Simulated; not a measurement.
# Calculations on SiPH7

## 1. Relaxation

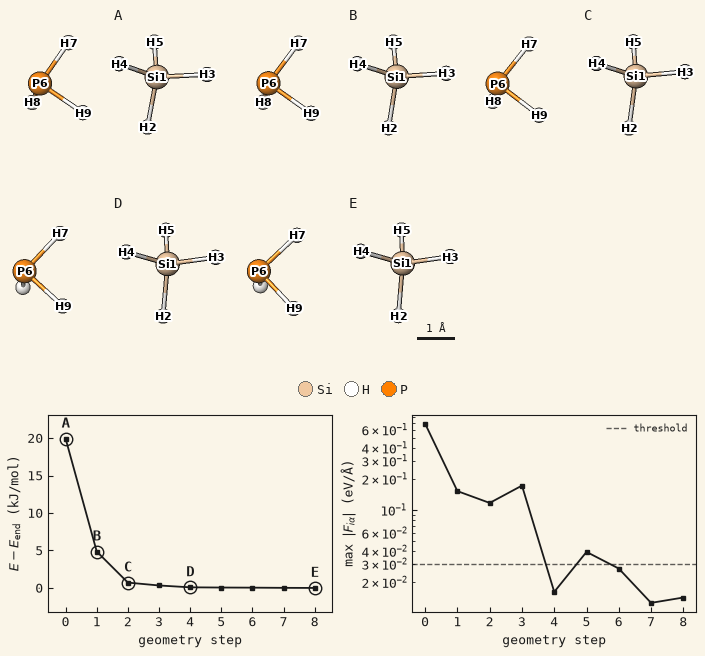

Frames of a relaxation of SiPH7, marked on the history of the run. The picture is a ball-and-stick view, seen at a tilt.

The run was meant to prepare an end point of a later path (reaction) calculation, from a guessed geometry; whether the relaxed structure still is that end point isn't judged here.

All numbers below come from an electronic-structure code, RKS PBE-D4/cc-pVDZ.

The input:
```yaml
crystal:
  periodic: [false, false, false]
  atoms:
    - { symbol: Si, position_ang: [0.267442, -0.014854, -0.069108] }
    - { symbol: H, position_ang: [0.389941, 0.000512, 1.401634] }
    - { symbol: H, position_ang: [1.640198, 0.011339, -0.697964] }
    - { symbol: H, position_ang: [-0.51002, 1.192022, -0.520109] }
    - { symbol: H, position_ang: [-0.443487, -1.271571, -0.48819] }
    - { symbol: P, position_ang: [-2.838621, 0.209907, 1.286334] }
    - { symbol: H, position_ang: [-2.669667, -0.813495, 0.272987] }
    - { symbol: H, position_ang: [-3.201768, -0.762309, 2.293799] }
    - { symbol: H, position_ang: [-1.458418, 0.136348, 1.653918] }
basis:
  gaussian: { orbitals: cc-pVDZ }
hamiltonian:
  xc: pbe
  dispersion: d4
relax:
  f_tol: 0.03
  max_steps: 50
```

Command:
```bash
dft run input.yaml --threads 1 --pin off --max-ram 2048MiB --backend cpu --events-out ev --progress --plain --runs-dir out
```

**Describe the path.**

The largest move after the best rigid fit is that of H9, 0.70 Å. By element the largest moves are H 0.70 Å, P 0.49 Å, Si 0.31 Å. Among the contacts that change: Si1–H2 1.476 → 1.507 Å, P6–H9 1.430 → 1.447 Å. Over 8 geometry steps the energy falls by 19.9 kJ/mol. Largest force component: 0.69 eV/Å at the start, 0.014 eV/Å at the end. Cost: 15 s on 1 thread of Arm Neoverse V1 (shared host), peak memory 0.11 GiB. From step 0 to 1: P and H atoms move most (0.19 Å), energy −15.1 kJ/mol. From step 1 to 2: H9 moves most (0.20 Å), energy −4.14 kJ/mol. From step 2 to 4: H9 moves most (0.20 Å), energy −0.63 kJ/mol. From step 4 to 8: H9 moves most (0.13 Å), energy −0.08 kJ/mol.

| step | E − E(0), kJ/mol | largest force component, eV/Å |
| --- | --- | --- |
| 0 | 0.00 | 0.6863 |
| 1 | -15.07 | 0.1525 |
| 2 | -19.21 | 0.1172 |
| 3 | -19.60 | 0.1725 |
| 4 | -19.84 | 0.0161 |
| 5 | -19.87 | 0.0393 |
| 6 | -19.89 | 0.0271 |
| 7 | -19.91 | 0.0126 |
| 8 | -19.93 | 0.0142 |

## 2. Relaxation

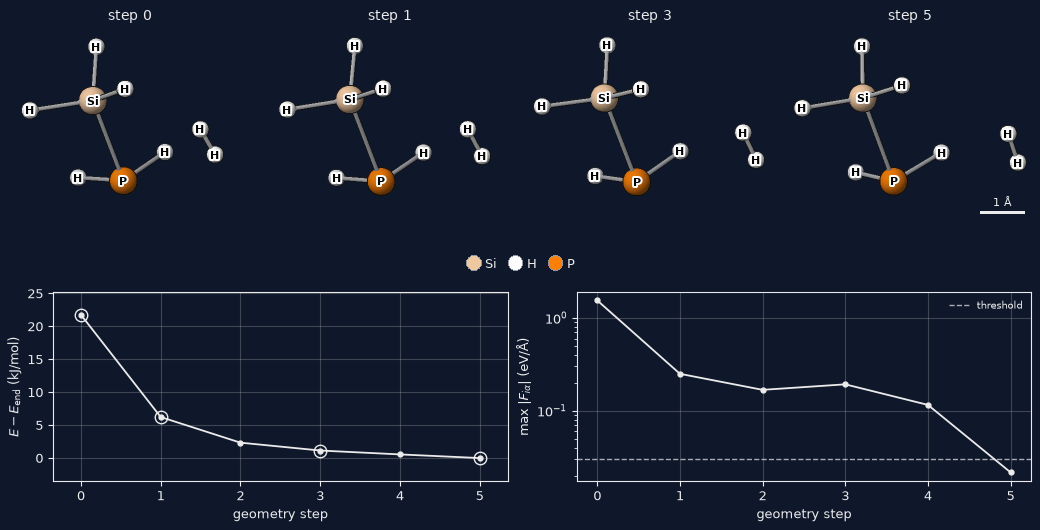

Frames of a relaxation of SiPH7, marked on the history of the run. The picture is a ball-and-stick view, seen from a free direction.

The run was meant to prepare an end point of a later path (reaction) calculation, from a guessed geometry; whether the relaxed structure still is that end point isn't judged here.

Level of theory: RKS PBE-D4/cc-pVDZ.

Input
```yaml
crystal:
  periodic: [false, false, false]
  atoms:
    - { symbol: Si, position_ang: [-0.54952, -0.036967, -0.341151] }
    - { symbol: H, position_ang: [0.152328, -0.028179, 2.236248] }
    - { symbol: H, position_ang: [0.739359, 0.409877, 0.312848] }
    - { symbol: H, position_ang: [-0.79872, 0.881539, -1.522207] }
    - { symbol: H, position_ang: [-0.339242, -1.444981, -0.869512] }
    - { symbol: P, position_ang: [-2.275629, 0.19276, 1.022783] }
    - { symbol: H, position_ang: [-3.214053, -0.169674, -0.022303] }
    - { symbol: H, position_ang: [-2.215497, -1.154963, 1.540222] }
    - { symbol: H, position_ang: [-0.323426, 0.038488, 2.776373] }
basis:
  gaussian: { orbitals: cc-pVDZ }
hamiltonian:
  xc: pbe
  dispersion: d4
relax:
  f_tol: 0.03
  max_steps: 50
```

Run as
```bash
dft run input.yaml --threads 1 --pin off --max-ram 2048MiB --backend cpu --events-out ev --progress --plain --runs-dir out
```

**Describe the path.**

The atom that moves furthest after the best rigid fit is H2 (0.72 Å). By element the largest moves are H 0.72 Å, Si 0.25 Å, P 0.25 Å. Near-neighbour distances that change, for instance: Si1–P6 2.212 → 2.289 Å, H2–H9 0.723 → 0.769 Å, Si1–H4 1.517 → 1.509 Å, Si1–H3 1.513 → 1.508 Å. Bond angles that change, for instance: H3–Si1–P6 111.6° → 108.4°, Si1–P6–H8 95.2° → 92.8°. Over 5 geometry steps the energy falls by 21.8 kJ/mol. Largest force component: 1.5 eV/Å at the start, 0.022 eV/Å at the end. From step 0 to 1: H2 moves most (0.19 Å), energy −15.5 kJ/mol. From step 1 to 3: H2 moves most (0.39 Å), energy −5.09 kJ/mol. From step 3 to 5: H atoms move most (0.14 Å), energy −1.14 kJ/mol.

```csv
step,"E − E(0), kJ/mol","largest force component, eV/Å"
0,0.00,1.5420
1,-15.53,0.2501
2,-19.42,0.1681
3,-20.62,0.1928
4,-21.21,0.1157
5,-21.76,0.0217
```

## 3. Path

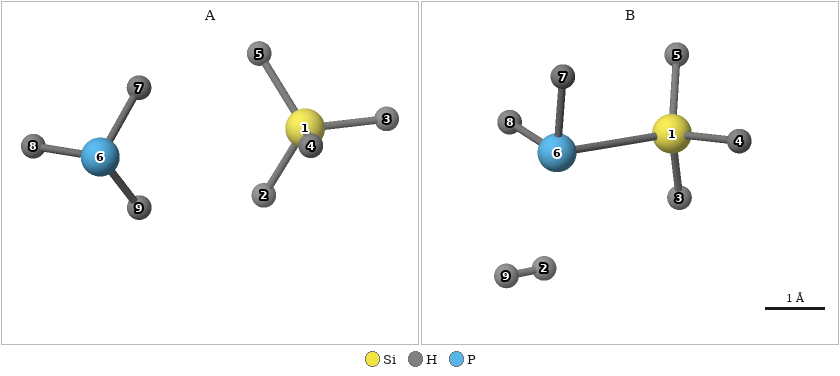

The two relaxed end points of a path for SiPH7, made up at the start of SiH$_{4}$ and PH3. A ball-and-stick model, seen at a tilt.

These are results of RKS PBE-D4/cc-pVDZ, not measurements.

Set-up: 5 movable images; climbing image; force threshold 0.05 eV/Å; iteration limit 60.

Start:
```xyz
9

Si    0.5385   -0.0630   -0.2095
H     0.8159   -0.0510    1.2718
H     1.8360    0.0699   -0.9647
H    -0.3678    1.0892   -0.5595
H    -0.1309   -1.3603   -0.5834
P    -3.2956    0.1784    1.4616
H    -2.7545   -0.6338    0.3932
H    -3.4856   -0.9742    2.3153
H    -1.9806    0.4327    2.0085
```

End:
```xyz
9

Si   -0.5521   -0.1670   -0.5616
H     0.3167    0.2936    2.9325
H     0.6538    0.2343    0.2504
H    -0.6194    0.7077   -1.7894
H    -0.3984   -1.6063   -0.9901
P    -2.4293    0.2214    0.6889
H    -3.2682   -0.4979   -0.2458
H    -2.2132   -0.9514    1.5059
H    -0.3144    0.4534    3.3424
```

Q: What barrier does the band find between them, and by what path?

A: The two ends have nearly the same energy, and the highest point, image 3, lies 2.57 eV above the start. Breaking: P6–H9 (1.45 → 1.87 at the top → 3.40 Å), Si1–H2 (1.51 → 1.76 at the top → 3.63 Å). Forming: H2–H9 (2.93 → 1.07 at the top → 0.77 Å), Si1–P6 (4.19 → 2.67 at the top → 2.29 Å). The band is converged. At the top, the vibrational analysis gives one imaginary mode (1452i cm⁻¹), as a transition state must have.

Energies of the converged images:

```csv
image,path (Å),E (eV)
0,0.00,0.000
1,2.00,0.000
2,4.00,0.052
3,5.99,2.567
4,8.43,0.012
5,10.87,-0.008
6,13.31,-0.011
```

The geometry at the top of the path:

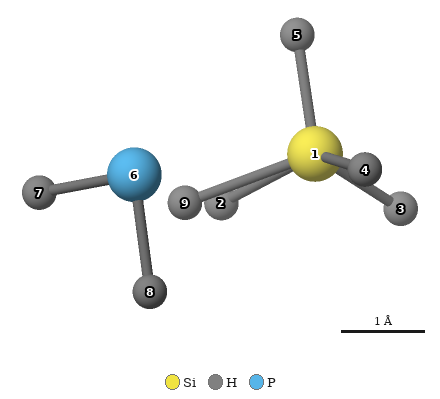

Limits of the set-up: the start holds two separate molecules, 2.9 Å apart at their closest, whose relative position is a soft coordinate.
